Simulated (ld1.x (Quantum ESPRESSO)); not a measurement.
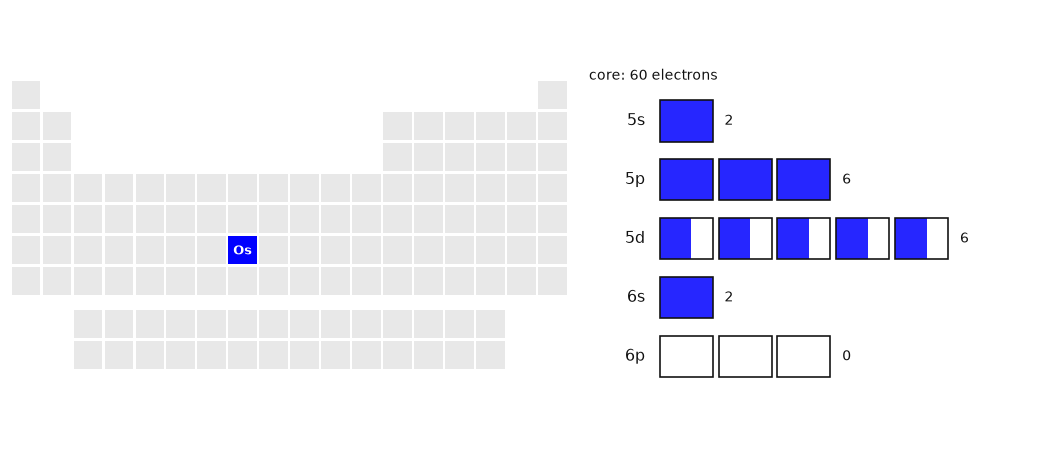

Left, the place of osmium in the periodic table; right, the valence shells of the reference configuration: a box for each of the 2l + 1 orbitals, shaded by the share of the shell that is filled, with the electron count at the right.

# Pseudopotential generation: Os (part 1 of 2)

System: osmium (Os, Z = 76), core [Kr] 4d10 4f14, reference valence 5s2 5p6 5d6 6s2 6p0, valence charge 16.
Method: PAW potential, BP86, scalar-relativistic, made with ld1.x (Quantum ESPRESSO) 7.5.

## Input
```
 &input
   title='Os', zed=76., rel=1, dft='BP', iswitch=3,
   config='[Xe] 4f14 5d6 6s2 6p0',
   nld=3, rlderiv=2.55, eminld=-9.0, emaxld=5.0, deld=0.04
 /
 &inputp
   pseudotype=3, lpaw=.true., tm=.true., lloc=-2, rcloc=1.35,
   nlcc=.true., new_core_ps=.true.,
   which_augfun='BESSEL', rmatch_augfun=1.15,
   file_pseudopw='Os.UPF', file_wfcaegen='ae.wfc', file_wfcncgen='nc.wfc', file_beta='beta', file_chi='chi', file_wfcusgen='us.wfc'
 /
6
5S  1  0   2.00   0.00  1.30  1.60  0.0
6S  2  0   2.00   0.00  1.30  1.60  0.0
5P  2  1   6.00   0.00  1.70  2.30  0.0
6P  3  1   0.00   0.00  1.70  2.30  0.0
5D  3  2   6.00   0.00  1.70  2.35  0.0
5D  3  2   0.00   1.75  1.70  2.35  0.0
 &test
   configts(1)='5s2 5p6 5d6 6s2 6p0'
 /
```

## Input of the test run
```
 &input
   title='Os', zed=76., rel=1, dft='BP', iswitch=2,
   config='[Xe] 4f14 5d6 6s2 6p0'
 /
 &test
   file_pseudo='Os.UPF', nconf=8,
   configts(1)='5s2 5p6 5d6 6s2 6p0',
   configts(2)='5s2 5p6 5d6 6s1 6p0',
   configts(3)='5s2 5p6 5d6 6s0 6p0',
   configts(4)='5s2 5p6 5d5 6s0 6p0',
   configts(5)='5s2 5p5 5d6 6s2 6p0',
   configts(6)='5s2 5p6 5d5 6s2 6p0',
   configts(7)='5s2 5p6 5d6 6s0 6p2',
   configts(8)='5s2 5p6 5d6.5 6s1.5 6p0'
 /
```

Launched with:
```bash
ld1.x < Os.in > Os.out
```

## Log
```
     Program LD1 v.7.5
     --------------------------- All-electron run ----------------------------

     Os
     scalar relativistic calculation

     atomic number is 76.00
     dft =BP   lsd =0 sic =0 latt =0  beta=0.20 tr2=1.0E-14
     Exchange-correlation= BP
                           (   1   1   1   1   0   0   0)
     mesh =1275 r(mesh) =  98.91557 a.u. xmin = -7.00 dx = 0.01250
     1 Ry =  13.60569312 eV, c = 137.03599908

     n l     nl                  e(Ry)          e(Ha)          e(eV)
     1 0     1S 1( 2.00)     -5430.8268     -2715.4134    -73890.1634
     2 0     2S 1( 2.00)      -945.8075      -472.9038    -12868.3673
     2 1     2P 1( 6.00)      -823.4806      -411.7403    -11204.0242
     3 0     3S 1( 2.00)      -220.1166      -110.0583     -2994.8395
     3 1     3P 1( 6.00)      -184.2034       -92.1017     -2506.2148
     4 0     4S 1( 2.00)       -46.4576       -23.2288      -632.0872
     4 1     4P 1( 6.00)       -34.6804       -17.3402      -471.8513
     3 2     3D 1(10.00)      -144.1020       -72.0510     -1960.6074
     5 0     5S 1( 2.00)        -6.7416        -3.3708       -91.7243
     5 1     5P 1( 6.00)        -3.7470        -1.8735       -50.9799
     4 2     4D 1(10.00)       -20.0653       -10.0326      -273.0019
     4 3     4F 1(14.00)        -3.8321        -1.9161       -52.1385
     5 2     5D 1( 6.00)        -0.4695        -0.2348        -6.3882
     6 0     6S 1( 2.00)        -0.4640        -0.2320        -6.3127
     6 1     6P 1( 0.00)        -0.0988        -0.0494        -1.3439

     final scf error:  1.4E-15 reached in  31 iterations

     Etot =  -34511.880101 Ry,  -17255.940050 Ha, -469558.049749 eV

     Ekin =   38261.500675 Ry,   19130.750338 Ha,  520574.236610 eV
     Encl =  -85537.822823 Ry,  -42768.911412 Ha,-1163801.367741 eV
     Eh   =   13444.920159 Ry,    6722.460080 Ha,  182927.457750 eV
     Exc  =    -680.478112 Ry,    -340.239056 Ha,   -9258.376367 eV

     normalization and overlap integrals

     s(1S/1S) =  1.000000  <r> =   0.0177  <r2> =    0.0004  r(max) =   0.0110
     s(2S/2S) =  1.000000  <r> =   0.0749  <r2> =    0.0066  r(max) =   0.0636
     s(2P/2P) =  1.000000  <r> =   0.0673  <r2> =    0.0055  r(max) =   0.0520
     s(3S/3S) =  1.000000  <r> =   0.1939  <r2> =    0.0430  r(max) =   0.1794
     s(3P/3P) =  1.000000  <r> =   0.1945  <r2> =    0.0439  r(max) =   0.1772
     s(4S/4S) =  1.000000  <r> =   0.4318  <r2> =    0.2104  r(max) =   0.4042
     s(4P/4P) =  1.000000  <r> =   0.4594  <r2> =    0.2400  r(max) =   0.4250
     s(3D/3D) =  1.000000  <r> =   0.1762  <r2> =    0.0364  r(max) =   0.1450
     s(5S/5S) =  1.000000  <r> =   1.0055  <r2> =    1.1353  r(max) =   0.9110
     s(5P/5P) =  1.000000  <r> =   1.1693  <r2> =    1.5493  r(max) =   1.0323
     s(4D/4D) =  1.000000  <r> =   0.4890  <r2> =    0.2768  r(max) =   0.4357
     s(4F/4F) =  1.000000  <r> =   0.5565  <r2> =    0.3821  r(max) =   0.4042
     s(5D/5D) =  1.000000  <r> =   1.8181  <r2> =    4.0031  r(max) =   1.3590
     s(6S/6S) =  1.000000  <r> =   2.9677  <r2> =   10.0716  r(max) =   2.4763
     s(6P/6P) =  1.000000  <r> =   4.5739  <r2> =   24.8923  r(max) =   3.5140

     ------------------------ End of All-electron run ------------------------

     --------------------- Generating PAW atomic setup --------------------

      Generating local potential from pseudized AE potential:
      Matching radius rcloc =   1.3500
      Enforcing V''(0)=0 (lloc=-2)

      Local pseudo, rcloc= 1.342 Estimated cut-off energy=    17.67 Ry

      Computing core charge for nlcc:

       r > 0.80 : true rho core
      Core charge pseudized with two Bessel functions
      Integrated core pseudo-charge :  29.79
      Wfc-us  5S rcutus= 1.599  Estimated cut-off energy=    21.66 Ry
      Wfc-us  6S rcutus= 1.599  Estimated cut-off energy=    43.41 Ry
      Wfc-us  5P rcutus= 2.326  Estimated cut-off energy=    16.51 Ry
      Wfc-us  6P rcutus= 2.326  Estimated cut-off energy=    12.55 Ry
      Wfc-us  5D rcutus= 2.326  Estimated cut-off energy=    21.62 Ry
      Wfc-us  5D rcutus= 2.326  Estimated cut-off energy=    39.25 Ry

     Required augmentation: BESSEL   radius:    1.150000
     Suggested rho cutoff for augmentation:  74.40 Ry

     Estimated PAW energy = -836.783245 Ryd

     The PAW screened D coefficients
     9.19491     4.20278     0.00000     0.00000     0.00000     0.00000
     4.20278     1.67629     0.00000     0.00000     0.00000     0.00000
     0.00000     0.00000    -2.02364    -0.37839     0.00000     0.00000
     0.00000     0.00000    -0.37839     0.06573     0.00000     0.00000
     0.00000     0.00000     0.00000     0.00000    -0.15548     0.51671
     0.00000     0.00000     0.00000     0.00000     0.51671    -0.34595

     The PAW descreened D coefficients (US)
     0.74056    -0.53765     0.00000     0.00000     0.00000     0.00000
    -0.53765    -0.73785     0.00000     0.00000     0.00000     0.00000
     0.00000     0.00000     8.86944     2.28143     0.00000     0.00000
     0.00000     0.00000     2.28143     0.34783     0.00000     0.00000
     0.00000     0.00000     0.00000     0.00000     4.33857    -1.17202
     0.00000     0.00000     0.00000     0.00000    -1.17202    -8.13337

     ------------------- End of pseudopotential generation -------------------

     --------------------------- All-electron run ----------------------------

     Os
     scalar relativistic calculation

     atomic number is 76.00
     dft = SLA  PZ   B88  P86   lsd =0 sic =0 latt =0  beta=0.20 tr2=1.0E-14
     Exchange-correlation=  SLA  PZ   B88  P86
                           (   1   1   1   1   0   0   0)
     mesh =1275 r(mesh) =  98.91557 a.u. xmin = -7.00 dx = 0.01250
     1 Ry =  13.60569312 eV, c = 137.03599908

     n l     nl                  e(Ry)          e(Ha)          e(eV)
     1 0     1S 1( 2.00)     -5430.8268     -2715.4134    -73890.1634
     2 0     2S 1( 2.00)      -945.8075      -472.9038    -12868.3673
     2 1     2P 1( 6.00)      -823.4806      -411.7403    -11204.0242
     3 0     3S 1( 2.00)      -220.1166      -110.0583     -2994.8395
     3 1     3P 1( 6.00)      -184.2034       -92.1017     -2506.2148
     4 0     4S 1( 2.00)       -46.4576       -23.2288      -632.0872
     4 1     4P 1( 6.00)       -34.6804       -17.3402      -471.8513
     3 2     3D 1(10.00)      -144.1020       -72.0510     -1960.6074
     5 0     5S 1( 2.00)        -6.7416        -3.3708       -91.7243
     5 1     5P 1( 6.00)        -3.7470        -1.8735       -50.9799
     4 2     4D 1(10.00)       -20.0653       -10.0326      -273.0019
     4 3     4F 1(14.00)        -3.8321        -1.9161       -52.1385
     5 2     5D 1( 6.00)        -0.4695        -0.2348        -6.3882
     6 0     6S 1( 2.00)        -0.4640        -0.2320        -6.3127
     6 1     6P 1( 0.00)        -0.0988        -0.0494        -1.3439

     final scf error:  1.4E-15 reached in  31 iterations

     Etot =  -34511.880101 Ry,  -17255.940050 Ha, -469558.049749 eV

     Ekin =   38261.500675 Ry,   19130.750338 Ha,  520574.236610 eV
     Encl =  -85537.822823 Ry,  -42768.911412 Ha,-1163801.367741 eV
     Eh   =   13444.920159 Ry,    6722.460080 Ha,  182927.457750 eV
     Exc  =    -680.478112 Ry,    -340.239056 Ha,   -9258.376367 eV

     normalization and overlap integrals

     s(1S/1S) =  1.000000  <r> =   0.0177  <r2> =    0.0004  r(max) =   0.0110
     s(2S/2S) =  1.000000  <r> =   0.0749  <r2> =    0.0066  r(max) =   0.0636
     s(2P/2P) =  1.000000  <r> =   0.0673  <r2> =    0.0055  r(max) =   0.0520
     s(3S/3S) =  1.000000  <r> =   0.1939  <r2> =    0.0430  r(max) =   0.1794
     s(3P/3P) =  1.000000  <r> =   0.1945  <r2> =    0.0439  r(max) =   0.1772
     s(4S/4S) =  1.000000  <r> =   0.4318  <r2> =    0.2104  r(max) =   0.4042
     s(4P/4P) =  1.000000  <r> =   0.4594  <r2> =    0.2400  r(max) =   0.4250
     s(3D/3D) =  1.000000  <r> =   0.1762  <r2> =    0.0364  r(max) =   0.1450
     s(5S/5S) =  1.000000  <r> =   1.0055  <r2> =    1.1353  r(max) =   0.9110
     s(5P/5P) =  1.000000  <r> =   1.1693  <r2> =    1.5493  r(max) =   1.0323
     s(4D/4D) =  1.000000  <r> =   0.4890  <r2> =    0.2768  r(max) =   0.4357
     s(4F/4F) =  1.000000  <r> =   0.5565  <r2> =    0.3821  r(max) =   0.4042
     s(5D/5D) =  1.000000  <r> =   1.8181  <r2> =    4.0031  r(max) =   1.3590
     s(6S/6S) =  1.000000  <r> =   2.9677  <r2> =   10.0716  r(max) =   2.4763
     s(6P/6P) =  1.000000  <r> =   4.5739  <r2> =   24.8923  r(max) =   3.5140

     ------------------------ End of All-electron run ------------------------

     Computing logarithmic derivative in   2.55496
     Computing logarithmic derivative in   2.55496
     Computing the partial wave expansion
     R is outside the sphere for l=    0 j= 0.00
     R is outside the sphere for l=    0 j= 0.00
     R is outside the sphere for l=    1 j= 0.00
     R is outside the sphere for l=    1 j= 0.00
     R is outside the sphere for l=    2 j= 0.00
     R is outside the sphere for l=    2 j= 0.00

     ---------------------- Testing the pseudopotential ----------------------

     Os
     scalar relativistic calculation

     atomic number is 76.00   valence charge is 16.00
     dft = SLA  PZ   B88  P86   lsd =0 sic =0 latt =0  beta=0.20 tr2=1.0E-14
     mesh =1275 r(mesh) =  98.91557 xmin = -7.00 dx = 0.01250

     n l     nl             e AE (Ry)        e PS (Ry)    De AE-PS (Ry)
     1 0     5S   1( 2.00)       -6.74161       -6.74143       -0.00018
     2 1     5P   1( 6.00)       -3.74695       -3.74671       -0.00025
     3 2     5D   1( 6.00)       -0.46952       -0.46942       -0.00010
     2 0     6S   1( 2.00)       -0.46397       -0.46396       -0.00002
     3 1     6P   1( 0.00)       -0.09878       -0.09878        0.00000

     eps = 7.9E-15  iter = 13

     Etot =  -34511.880101 Ry,  -17255.940050 Ha, -469558.049749 eV
     Etotps =  -836.783189 Ry,    -418.391595 Ha,  -11385.015283 eV

     Ekin =     327.238685 Ry,     163.619342 Ha,    4452.309121 eV
     Encl =    -632.627003 Ry,    -316.313501 Ha,   -8607.328858 eV
     Ehrt =     149.084181 Ry,      74.542091 Ha,    2028.393622 eV
     Ecxc =    -680.479053 Ry,    -340.239526 Ha,   -9258.389168 eV
     (Ecc =    -121.072355 Ry,     -60.536177 Ha,   -1647.273305 eV)

     ---------------------- End of pseudopotential test ----------------------
```

## Output of the test run (extracts)
```
     ---------------------- Testing the pseudopotential ----------------------

     Os
     scalar relativistic calculation

     atomic number is 76.00   valence charge is 16.00
     dft =SLA  PZ   B88  P86   lsd =0 sic =0 latt =0  beta=0.20 tr2=1.0E-14
     mesh =1275 r(mesh) =  98.91557 xmin = -7.00 dx = 0.01250

     n l     nl             e AE (Ry)        e PS (Ry)    De AE-PS (Ry)
     1 0     5S   1( 2.00)       -6.74161       -6.74143       -0.00018
     2 1     5P   1( 6.00)       -3.74695       -3.74671       -0.00025
     3 2     5D   1( 6.00)       -0.46952       -0.46942       -0.00010
     2 0     6S   1( 2.00)       -0.46397       -0.46396       -0.00002
     3 1     6P   1( 0.00)       -0.09878       -0.09878        0.00000

     eps = 7.8E-15  iter = 13

     Etot =  -34511.880102 Ry,  -17255.940051 Ha, -469558.049764 eV
     Etotps =  -836.783187 Ry,    -418.391594 Ha,  -11385.015257 eV

     Ekin =     327.238689 Ry,     163.619344 Ha,    4452.309177 eV
     Encl =    -632.627004 Ry,    -316.313502 Ha,   -8607.328879 eV
     Ehrt =     149.084181 Ry,      74.542090 Ha,    2028.393614 eV
     Ecxc =    -680.479053 Ry,    -340.239526 Ha,   -9258.389168 eV
     (Ecc =    -121.072355 Ry,     -60.536177 Ha,   -1647.273305 eV)

     ---------------------- End of pseudopotential test ----------------------

     ---------------------- Testing the pseudopotential ----------------------

     Os
     scalar relativistic calculation

     atomic number is 76.00   valence charge is 16.00
     dft =SLA  PZ   B88  P86   lsd =0 sic =0 latt =0  beta=0.20 tr2=1.0E-14
     mesh =1275 r(mesh) =  98.91557 xmin = -7.00 dx = 0.01250

     n l     nl             e AE (Ry)        e PS (Ry)    De AE-PS (Ry)
     1 0     5S   1( 2.00)       -7.33435       -7.33275       -0.00160
     2 1     5P   1( 6.00)       -4.34157       -4.34067       -0.00090
     3 2     5D   1( 6.00)       -1.05020       -1.04997       -0.00023
     2 0     6S   1( 1.00)       -0.98027       -0.98031        0.00004
     3 1     6P   1( 0.00)       -0.52811       -0.52820        0.00009

     eps = 9.7E-15  iter = 18

     Etot =  -34511.162744 Ry,  -17255.581372 Ha, -469548.289612 eV
     Etotps =  -836.065548 Ry,    -418.032774 Ha,  -11375.251283 eV
     dEtot_ae =       0.717358 Ry
     dEtot_ps =       0.717639 Ry,   Delta E=      -0.000281 Ry

     Ekin =     326.732039 Ry,     163.366019 Ha,    4445.415851 eV
     Encl =    -622.692427 Ry,    -311.346214 Ha,   -8472.162073 eV
     Ehrt =     139.960403 Ry,      69.980202 Ha,    1904.258297 eV
     Ecxc =    -680.065563 Ry,    -340.032782 Ha,   -9252.763358 eV
     (Ecc =    -121.072355 Ry,     -60.536177 Ha,   -1647.273305 eV)

     ---------------------- End of pseudopotential test ----------------------

     ---------------------- Testing the pseudopotential ----------------------

     Os
     scalar relativistic calculation

     atomic number is 76.00   valence charge is 16.00
     dft =SLA  PZ   B88  P86   lsd =0 sic =0 latt =0  beta=0.20 tr2=1.0E-14
     mesh =1275 r(mesh) =  98.91557 xmin = -7.00 dx = 0.01250

     n l     nl             e AE (Ry)        e PS (Ry)    De AE-PS (Ry)
     1 0     5S   1( 2.00)       -8.00177       -7.99646       -0.00531  !
     2 1     5P   1( 6.00)       -5.00962       -5.00586       -0.00376
     3 2     5D   1( 6.00)       -1.69475       -1.69321       -0.00154
     2 0     6S   1( 0.00)       -1.53782       -1.53736       -0.00046
     3 1     6P   1( 0.00)       -1.00630       -1.00655        0.00026

     eps = 3.5E-15  iter = 18

     Etot =  -34509.906389 Ry,  -17254.953195 Ha, -469531.196033 eV
     Etotps =  -834.808889 Ry,    -417.404445 Ha,  -11358.153563 eV
     dEtot_ae =       1.973713 Ry
     dEtot_ps =       1.974298 Ry,   Delta E=      -0.000585 Ry

     Ekin =     325.745406 Ry,     162.872703 Ha,    4431.992032 eV
     Encl =    -611.300146 Ry,    -305.650073 Ha,   -8317.162189 eV
     Ehrt =     130.373121 Ry,      65.186560 Ha,    1773.816670 eV
     Ecxc =    -679.627270 Ry,    -339.813635 Ha,   -9246.800076 eV
     (Ecc =    -121.072355 Ry,     -60.536177 Ha,   -1647.273305 eV)

     ---------------------- End of pseudopotential test ----------------------

     ---------------------- Testing the pseudopotential ----------------------

     Os
     scalar relativistic calculation

     atomic number is 76.00   valence charge is 16.00
     dft =SLA  PZ   B88  P86   lsd =0 sic =0 latt =0  beta=0.20 tr2=1.0E-14
     mesh =1275 r(mesh) =  98.91557 xmin = -7.00 dx = 0.01250

     n l     nl             e AE (Ry)        e PS (Ry)    De AE-PS (Ry)
     1 0     5S   1( 2.00)       -8.99420       -8.98300       -0.01120  !
     2 1     5P   1( 6.00)       -5.98257       -5.97537       -0.00720  !
     3 2     5D   1( 5.00)       -2.58025       -2.57616       -0.00410
     2 0     6S   1( 0.00)       -2.24090       -2.23403       -0.00687  !
     3 1     6P   1( 0.00)       -1.61085       -1.61148        0.00063

     eps = 8.8E-15  iter = 18

     Etot =  -34507.776762 Ry,  -17253.888381 Ha, -469502.220975 eV
     Etotps =  -832.681892 Ry,    -416.340946 Ha,  -11329.214297 eV
     dEtot_ae =       4.103340 Ry
     dEtot_ps =       4.101295 Ry,   Delta E=       0.002045 Ry

     Ekin =     324.264129 Ry,     162.132064 Ha,    4411.838226 eV
     Encl =    -595.674132 Ry,    -297.837066 Ha,   -8104.559435 eV
     Ehrt =     117.462075 Ry,      58.731037 Ha,    1598.152941 eV
     Ecxc =    -678.733964 Ry,    -339.366982 Ha,   -9234.646029 eV
     (Ecc =    -121.072355 Ry,     -60.536177 Ha,   -1647.273305 eV)

     ---------------------- End of pseudopotential test ----------------------

     ---------------------- Testing the pseudopotential ----------------------

     Os
     scalar relativistic calculation

     atomic number is 76.00   valence charge is 16.00
     dft =SLA  PZ   B88  P86   lsd =0 sic =0 latt =0  beta=0.20 tr2=1.0E-14
     mesh =1275 r(mesh) =  98.91557 xmin = -7.00 dx = 0.01250

     n l     nl             e AE (Ry)        e PS (Ry)    De AE-PS (Ry)
     1 0     5S   1( 2.00)       -7.70859       -7.73006        0.02147  !
     2 1     5P   1( 5.00)       -4.67578       -4.70623        0.03045  !
     3 2     5D   1( 6.00)       -1.27396       -1.28697        0.01300  !
     2 0     6S   1( 2.00)       -1.07422       -1.07331       -0.00091
     3 1     6P   1( 0.00)       -0.58097       -0.58232        0.00135

     eps = 4.9E-15  iter = 19

     Etot =  -34507.686166 Ry,  -17253.843083 Ha, -469500.988363 eV
     Etotps =  -832.574877 Ry,    -416.287438 Ha,  -11327.758272 eV
     dEtot_ae =       4.193936 Ry
     dEtot_ps =       4.208311 Ry,   Delta E=      -0.014375 Ry

     Ekin =     321.661782 Ry,     160.830891 Ha,    4376.431493 eV
     Encl =    -610.442501 Ry,    -305.221250 Ha,   -8305.493333 eV
     Ehrt =     135.475818 Ry,      67.737909 Ha,    1843.242404 eV
     Ecxc =    -679.269976 Ry,    -339.634988 Ha,   -9241.938836 eV
     (Ecc =    -121.072355 Ry,     -60.536177 Ha,   -1647.273305 eV)

     ---------------------- End of pseudopotential test ----------------------

     ---------------------- Testing the pseudopotential ----------------------

     Os
     scalar relativistic calculation

     atomic number is 76.00   valence charge is 16.00
     dft =SLA  PZ   B88  P86   lsd =0 sic =0 latt =0  beta=0.20 tr2=1.0E-14
     mesh =1275 r(mesh) =  98.91557 xmin = -7.00 dx = 0.01250

     n l     nl             e AE (Ry)        e PS (Ry)    De AE-PS (Ry)
     1 0     5S   1( 2.00)       -7.55389       -7.55458        0.00069
     2 1     5P   1( 6.00)       -4.54613       -4.55118        0.00505  !
     3 2     5D   1( 5.00)       -1.20038       -1.20269        0.00231
     2 0     6S   1( 2.00)       -1.05553       -1.05547       -0.00006
     3 1     6P   1( 0.00)       -0.57459       -0.57484        0.00025

     eps = 5.6E-15  iter = 20

     Etot =  -34511.055833 Ry,  -17255.527916 Ha, -469546.835008 eV
     Etotps =  -835.958260 Ry,    -417.979130 Ha,  -11373.791545 eV
     dEtot_ae =       0.824269 Ry
     dEtot_ps =       0.824928 Ry,   Delta E=      -0.000658 Ry

     Ekin =     327.304762 Ry,     163.652381 Ha,    4453.208154 eV
     Encl =    -620.727183 Ry,    -310.363591 Ha,   -8445.423561 eV
     Ehrt =     137.199798 Ry,      68.599899 Ha,    1866.698345 eV
     Ecxc =    -679.735637 Ry,    -339.867819 Ha,   -9248.274483 eV
     (Ecc =    -121.072355 Ry,     -60.536177 Ha,   -1647.273305 eV)

     ---------------------- End of pseudopotential test ----------------------
```

(Continued in part 2.) Outcome of the run: generated, but the overlap operator is not positive, so unusable.

Cost: the run behind this took 11 s of wall time on one thread (processor not recorded).
